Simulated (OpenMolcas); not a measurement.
**Run report: Si₂, single-point calculation**

Si₂ (disilicon), computed with CASPT2/STO-3G (OpenMolcas 26.06).

The geometry is that of the parent species in another charge or spin state. The geometry comes from this level: GFN2-xTB.

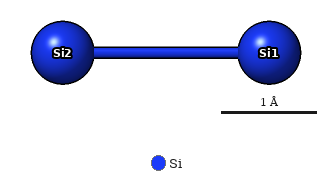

Fig. 1: The structure as given in the input (ball-and-stick view, seen on its broad side; atoms are numbered from 1 in the order of the input).

Summary:

```tsv
quantity	value
outcome	converged
total energy	−571.036352 hartree
CASSCF energy	−570.995838 hartree
basis functions	18
hardware	1 thread of Arm Neoverse V1, 24 GiB of memory available, shared host
wall time	1.6 s
peak memory	0.37 GiB
```

Input file:
```
* Si2 CASPT2

&gateway
 baslib=$CurrDir
 coord
 2
 angstrom
 Si       0.000000       0.000000       0.000000
 Si       0.000000       0.000000       2.174210
 basis=STO-3G
 group=NoSym

&seward

&rasscf
 fileorb=$CurrDir/step2.RasOrb
 spin=1
 nactel=2 0 0
 inactive=13
 ras2=2
 orblisting=Nothing
 orbappear=Compact

&caspt2
 imaginary=0.1
 frozen=10
```

Launch command:
```bash
export MOLCAS_MEM=1860
pymolcas step3.input > step3.log
```

The program's output:
```
--- Start Module: gateway ---

                                              &GATEWAY

                       available to each process: 1.9 GB of memory, 1 thread

 Basis Set     1 Label: SI.STO-3G
 Basis set is read from library:.
 basistype.tbl is not found

++    Symmetry information:
      ---------------------

                    Character Table for C1

                             E
                    a        1  x, y, xy, Rz, z, xz, Ry, yz, Rx, I
--

++    Basis set information:
      ----------------------

      Basis set label: SI.STO-3G.........

      Electronic valence basis set:
      ------------------
      Associated Effective Charge  14.000000 au
      Associated Actual Charge     14.000000 au
      Nuclear Model: Point charge

      Shell  nPrim  nBasis  Cartesian Spherical Contaminant
         s       9       3        X
         p       6       2        X
--

++    Molecular structure info:
      -------------------------

                    ************************************************
                    **** Cartesian Coordinates / bohr, angstrom ****
                    ************************************************

     Center  Label                x              y              z                     x              y              z
        1      SI1              0.000000       0.000000       0.000000              0.000000       0.000000       0.000000
        2      SI2              0.000000       0.000000       4.108661              0.000000       0.000000       2.174210
--

            Nuclear Potential Energy             47.70410092 au

--- Stop Module: gateway /rc=_RC_ALL_IS_WELL_ ---

--- Start Module: seward ---

                                              &SEWARD

                       available to each process: 1.9 GB of memory, 1 thread

               SEWARD will generate:
                  Multipole Moment integrals up to order  2
                  Kinetic Energy integrals
                  Nuclear Attraction integrals (point charge)
                  One-Electron Hamiltonian integrals
                  Velocity integrals
                  Orbital angular momentum around (  0.0000   0.0000   2.0543 )
                  Velocity quadrupole around (  0.0000   0.0000   2.0543 )
                  Two-Electron Repulsion integrals

                   Integrals are discarded if absolute value <: 1.00E-14
                   Integral cutoff threshold is set to       <: 1.00E-16

            Nuclear Potential Energy             47.70410092 au

      Basis set specifications :
      Symmetry species         a
      Basis functions           18

--- Stop Module: seward /rc=_RC_ALL_IS_WELL_ ---

--- Start Module: rasscf ---

                                              &RASSCF

                       available to each process: 1.9 GB of memory, 1 thread

      Header of the ONEINT file:
      --------------------------

      OrdInt status: non-squared

      Cartesian coordinates in angstrom:
      -----------------------------------------------------
      No.  Label        X            Y            Z
      -----------------------------------------------------
       1   SI1        0.00000000   0.00000000   0.00000000
       2   SI2        0.00000000   0.00000000   2.17421000
      -----------------------------------------------------
      Nuclear repulsion energy =   47.70410092

++    Wave function specifications:
      -----------------------------

      Number of closed shell electrons          26
      Number of electrons in active shells       2
      Max number of holes in RAS1 space          0
      Max nr of electrons in RAS3 space          0
      Number of inactive orbitals               13
      Number of active orbitals                  2
      Number of secondary orbitals               3
      Spin quantum number                      0.0
      State symmetry                             1
--

++    Orbital specifications:
      -----------------------

      Symmetry species                           1
                                                 a
      Frozen orbitals                            0
      Inactive orbitals                         13
      Active orbitals                            2
      RAS1 orbitals                              0
      RAS2 orbitals                              2
      RAS3 orbitals                              0
      Secondary orbitals                         3
      Deleted orbitals                           0
      Number of basis functions                 18
--

++    CI expansion specifications:
      ----------------------------

      Number of CSFs                             3
      Number of spin combinations                3
      Number of determinants                     4
      Number of root(s) required                 1
      Root chosen for geometry opt.              1
      CI root used                               1

      highest root included in the CI            1
      max. size of the explicit Hamiltonian      3
--

++    Optimization specifications:
      ----------------------------

      RASSCF algorithm: Conventional
      Maximum number of macro iterations       200
      Maximum number of SX iterations          100
      Threshold for RASSCF energy            1.000E-08
      Threshold for max MO rotation          1.000E-01
      Threshold for max BLB element          1.000E-04
      Level shift parameter                  5.000E-01
      Make Quasi-Newton update
--

      The MO-coefficients are taken from the file:
      step2.RasOrb
      Title: RASSCF average (pseudo-natural) orbitals

      Total molecular charge    0.00

      ************************************************************************************************************************
      *                                            Wave function control section                                             *
      ************************************************************************************************************************

                                         RASSCF iterations: Energy and convergence statistics
                                         ----------------------------------------------------

          iter iter root      energy       change     param      element    value   shift minimum  type update hh:mm:ss
 Nr of preliminary CI iterations:   1
        1   1    3    1  -570.99583793    0.00E+00  -3.06E-05   14  17 1 -1.72E-05   0.32   0.00    SX    NO    0:00:00
        2   1    3    1  -570.99583793   -2.51E-09  -3.37E-05   15  16 1 -1.89E-05   0.32   0.00    SX    NO    0:00:00
        3   1    3    1  -570.99583793   -2.76E-09   3.71E-05   15  16 1 -2.08E-05   0.32   0.00    SX    NO    0:00:00
        4   1    3    1  -570.99583794   -3.28E-09   4.08E-05   15  16 1 -2.29E-05   0.32   0.00    SX    NO    0:00:00
      Convergence after  4 iterations
        5   1    3    1  -570.99583794   -3.94E-09   4.08E-05   15  16 1 -2.52E-05   0.32   0.00    SX    NO    0:00:00

      ************************************************************************************************************************
                                                      Wave function printout:
                       occupation of active orbitals, and spin coupling of open shells (u,d: Spin up or down)
      ************************************************************************************************************************

      Note: transformation to natural orbitals
      has been made, which may change the order of the CSFs.

      printout of CI-coefficients larger than  0.05 for root  1
      energy=    -570.995838
      conf/sym  11     Coeff  Weight
             1  20  -0.70754 0.50061
             3  02   0.70668 0.49939

      Natural orbitals and occupation numbers for root  1
      sym 1:   1.001215   0.998785

      ************************************************************************************************************************
      *                                                    Final results                                                     *
      ************************************************************************************************************************

++    Final optimization conditions:
      ------------------------------

      Average CI energy                            -570.99583794
      RASSCF energy for state  1                   -570.99583794
      Super-CI energy                                -0.00000000
      RASSCF energy change                           -0.00000000
      Max change in MO coefficients              -3.024E-05
      Max non-diagonal density matrix element     4.079E-05
      Maximum BLB matrix element                 -2.516E-05
      (orbital pair  15,  16 in symmetry   1)
      Norm of electronic gradient            3.604E-05
--

      Final state energy(ies):
      ------------------------

::    RASSCF root number  1 Total energy:   -570.99583794
      Von Neumann Entropy (Root   1) =  1.00000

      Mulliken population analysis for root number:  1
      -----------------------------------------------

++    Molecular charges:
      ------------------

      Mulliken charges per centre
      ---------------------------

                SI1     SI2
      Total   14.0000 14.0000

      N-E     -0.0000  0.0000

      Total electronic charge=   28.000000

      Total            charge=   -0.000000
--

      Expectation values of various properties for root number:  1
      -----------------------------------------------------------

++    Molecular properties:
      ---------------------

      Charge (e):
                      =   -0.0000
      Dipole Moment (debye):
      Origin of the operator (angstrom)=    0.0000    0.0000    1.0871
                   X= -1.0743E-04               Y=  7.9441E-05               Z=  3.3486E-09           Total=  1.3362E-04
      Quadrupole Moment (debye*angstrom):
      Origin of the operator (angstrom)=    0.0000    0.0000    1.0871
                  XX= -1.8925E+01              XY=  3.6985E-03              XZ= -2.2782E-05              YY= -1.8923E+01
                  YZ= -2.7635E-05              ZZ= -2.7527E+01
      In traceless form (debye*angstrom)
                  XX=  4.3001E+00              XY=  5.5478E-03              XZ= -3.4173E-05              YY=  4.3029E+00
                  YZ= -4.1453E-05              ZZ= -8.6030E+00
--

      Average orbitals are written to the RASORB file
      Natural orbitals for root   1 are written to the RASORB.1 file
      Spin density orbitals for root   1 are written to the SPDORB.1 file

--- Stop Module: rasscf /rc=_RC_ALL_IS_WELL_ ---

--- Start Module: caspt2 ---

                                              &CASPT2

                       available to each process: 1.9 GB of memory, 1 thread

 ###############################################################################
 ###    WARNING: User changed nr of frozen orbitals.                         ###
 ###############################################################################

++    Wave function specifications:
      -----------------------------

      Number of closed shell electrons           6
      Number of electrons in active shells       2
      Max number of holes in RAS1 space          0
      Max number of electrons in RAS3 space      0
      Number of inactive orbitals                3
      Number of active orbitals                  2
      Number of secondary orbitals               3
      Spin quantum number                      0.0
      State symmetry                             1
      Number of CSFs                             3
      Number of CASSCF root(s) available         1
      CASPT2 state passed to geometry opt.       1
      A file JOBMIX will be created
      This is a CASSCF or RASSCF reference function
--

++    Orbital specifications:
      -----------------------

      Symmetry species                           1
                                                 a
      Frozen orbitals                           10
      Inactive orbitals                          3
      Active orbitals                            2
      Secondary orbitals                         3
      Deleted orbitals                           0
      Number of basis functions                 18
--

++    CASPT2 specifications:
      ----------------------

      Type of calculation                        SS-CASPT2
      Fock operator                              state-specific
      IPEA shift                                 0.25
      Real shift                                 0.00
      Imaginary shift                            0.10
      The input orbitals will be transformed to quasi-canonical
--

--------------------------------------------------------------------------------
 Estimated memory requirements:
  POLY3 :                   250070
  RHS:                      250308
  SIGMA :                   250288
  PRPCTL:                        0
 Available workspace:    232491546

++ CASPT2 computation for group   1

********************************************************************************
 Multi-State initialization phase begins for group   1
--------------------------------------------------------------------------------
********************************************************************************
 Compute H0 matrices for state    1
--------------------------------------------------------------------------------
--------------------------------------------------------------------------------
 H0 matrices have been computed.

********************************************************************************
  CASPT2 EQUATION SOLUTION
--------------------------------------------------------------------------------

  Total nr of CASPT2 parameters:
   Before reduction:         315
   After  reduction:         213

 Variance of |WF0>:       0.0517753034

 The contributions to the second order correlation energy in atomic units.
-----------------------------------------------------------------------------------------------------------------------------
  IT.      VJTU        VJTI        ATVX        AIVX        VJAI        BVAT        BJAT        BJAI        TOTAL       RNORM
-----------------------------------------------------------------------------------------------------------------------------
   1    -0.000000   -0.000000   -0.000000   -0.001547   -0.003851   -0.003328   -0.011218   -0.020180   -0.040124    0.000689
   2    -0.000000   -0.000000   -0.000000   -0.001550   -0.003856   -0.003376   -0.011218   -0.020195   -0.040194    0.000050
   3    -0.000000   -0.000000   -0.000000   -0.001550   -0.003855   -0.003377   -0.011218   -0.020194   -0.040193    0.000002
-----------------------------------------------------------------------------------------------------------------------------

  FINAL CASPT2 RESULT:

      Reference energy:        -570.9958379410
      E2 (Non-variational):      -0.0401930763
      Shift correction:          -0.0003211557
      E2 (Variational):          -0.0405142320
      Total energy:            -571.0363521730
      Residual norm:              0.0000000409
      Reference weight:           0.96710

      Contributions to the CASPT2 correlation energy
      Active & Virtual Only:         -0.0033767518
      One Inactive Excited:          -0.0127679346
      Two Inactive Excited:          -0.0240483899

++ Denominators, etc.
--------------------------------------------------------------------------------------------------------------
 Report on small energy denominators, large coefficients, and large energy contributions.
CASE  SYMM ACTIVE-MIX  NON-ACTIVE INDICES          DENOMINATOR     RHS VALUE       COEFFICIENT     CONTRIBUTION
AIVX     1  Mu1.0004  In1.011 Se1.018               1.31345488     -0.04335415      0.03241699     -0.00140541
VJAIP    1  Mu1.0002  Se1.016 In1.012 In1.011       1.39879999      0.03994466     -0.02940008     -0.00117438
VJAIP    1  Mu1.0001  Se1.017 In1.012 In1.011       1.39822962      0.03999321     -0.02944891     -0.00117776
BVATP    1  Mu1.0001  Se1.016 Se1.016               0.61287423     -0.03239020      0.05222881     -0.00169170
BVATP    1  Mu1.0001  Se1.017 Se1.017               0.61313383      0.03232968     -0.05212079     -0.00168505
BJATP    1  Mu1.0001  In1.013 Se1.018 Se1.016       1.06886151      0.03773493     -0.03456078     -0.00130415
BJATP    1  Mu1.0002  In1.013 Se1.018 Se1.017       1.06969147     -0.03768912      0.03449718     -0.00130017
BJATM    1  Mu1.0001  In1.013 Se1.018 Se1.016       1.06886151     -0.06055360      0.05640760     -0.00341568
BJATM    1  Mu1.0002  In1.013 Se1.018 Se1.017       1.06969147      0.06048009     -0.05630426     -0.00340529
BJAIP    1  Se1.016 In1.011 Se1.017 In1.012         1.51751609      0.06892795     -0.04638398     -0.00319715
BJAIP    1  Se1.016 In1.012 Se1.016 In1.012         1.28798650      0.05418336     -0.04169355     -0.00225910
BJAIP    1  Se1.017 In1.012 Se1.017 In1.012         1.28824610      0.05419432     -0.04169427     -0.00225959
BJAIP    1  Se1.016 In1.012 Se1.017 In1.013         1.07100267      0.03128980     -0.03006240     -0.00094065
BJAIP    1  Se1.018 In1.013 Se1.018 In1.013         1.40054847      0.08631155     -0.06131438     -0.00529214
--

   (Skipping property calculation,
    use PROP keyword to activate)
--

  Total CASPT2 energies:
::    CASPT2 Root  1     Total energy:   -571.03635217

  A NEW JOBIPH FILE NAMED 'JOBMIX' IS PREPARED.
********************************************************************************
--- Stop Module: caspt2 /rc=_RC_ALL_IS_WELL_ ---

.##################.
.# Happy landing! #.
.##################.

    Timing: Wall=1.41 User=1.04 System=0.36
```
